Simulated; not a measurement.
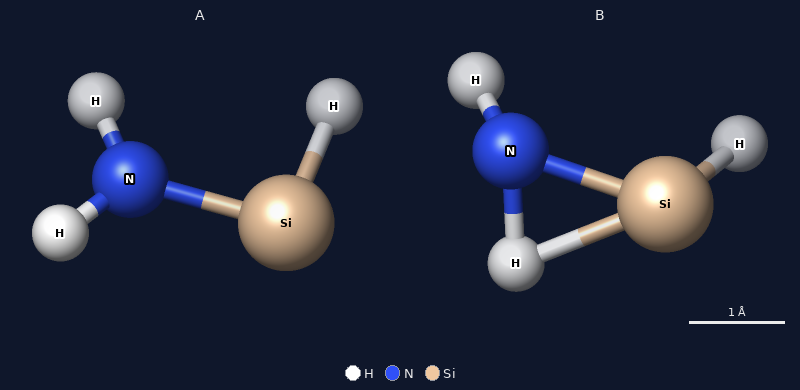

Two geometries of SiNH3 (started from a transition state, displaced along its imaginary mode), drawn at one scale. One is the start of a relaxation, the other its converged end. The picture is a ball-and-stick view, seen at a tilt.

All numbers below come from RKS PBE0-D4/def2-TZVP. Set-up: force threshold 0.005 eV/Å; at most 200 steps.

Question: Which one is relaxed?

Answer: Structure A is the relaxed one. An H atom moves most after the best rigid fit: 0.78 Å. By element the largest moves are H 0.78 Å, N 0.45 Å, Si 0.37 Å. Among the contacts that change: H–Si 1.723 → 2.396 Å, H–N 1.214 → 1.008 Å, H–N 1.050 → 1.008 Å, N–Si 1.722 → 1.707 Å. Among the angles between lasting bonds that change: H–N–Si 69.4° → 121.7°, N–Si–H 108.5° → 94.1°, H–N–H 124.3° → 112.0°. After 10 accepted moves (11 points after the start) the energy has fallen by 1.971 eV. Largest force component: 3.1 eV/Å at the start, under 0.0001 eV/Å at the end. The line search rejected the trial step at point 8 of the run, counted from 0.

Cost: the PBE0-D4/def2-TZVP run behind this (5 atoms in its input) took 10 s (wall time) on 2 threads (processor not recorded). The program was a development build.
